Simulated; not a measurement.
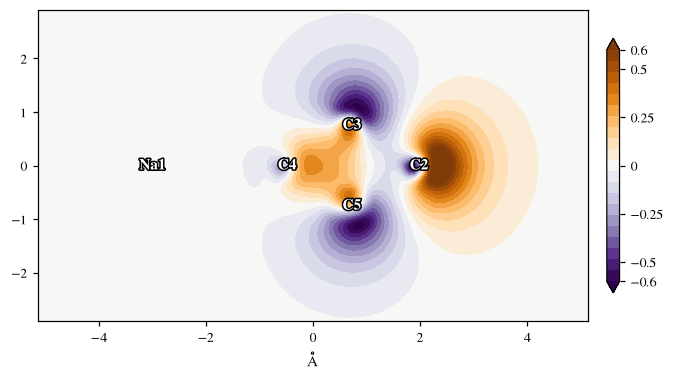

C$_{4}$Na (charge +1). The HOMO on the molecular plane (values in Å⁻³ᐟ²; the overall sign is arbitrary).

Geometry: r2SCAN-D4/def2-SVP; not at a stationary point (largest force 0.6 eV/Å).

Computed with RKS PBE0-D4/def2-TZVP.

Input file:

```
crystal:
  periodic: [false, false, false]
  atoms:
    - {symbol: Na, position_ang: [1.250984, -2.708118, 0.144123]}
    - {symbol: C, position_ang: [-0.834588, 1.804553, -0.092806]}
    - {symbol: C, position_ang: [0.374054, 0.981242, -0.048748]}
    - {symbol: C, position_ang: [0.199310, -0.429102, 0.018464]}
    - {symbol: C, position_ang: [-0.989761, 0.351425, -0.021033]}
basis:
  gaussian: {orbitals: def2-TZVP, initial_orbitals: start.molden}
total_charge: 1
hamiltonian: {xc: pbe0, dispersion: d4}
scf: {omitted_lower_state_checks: [starts]}
output: {forces: true, orbitals: {seedname: orbitals}}
```

Command:

```sh
dft run in.yaml --threads 4 --pin off --events-out ev --progress --plain --max-ram 3916MiB
```

**Describe this orbital and give its energy.**

It lies mainly on C2 (about 45 %), C3 (about 25 %) and C5 (about 25 %); it is symmetric in the molecular plane (an in-plane orbital: σ, lone-pair or in-plane π type). Its energy is −12.67 eV.

Timing: the PBE0-D4/def2-TZVP single point behind this (5 atoms in its input) needed 0.6 s (wall time) on 4 threads of AMD EPYC 9R45. The host was shared, and the program was a development build.
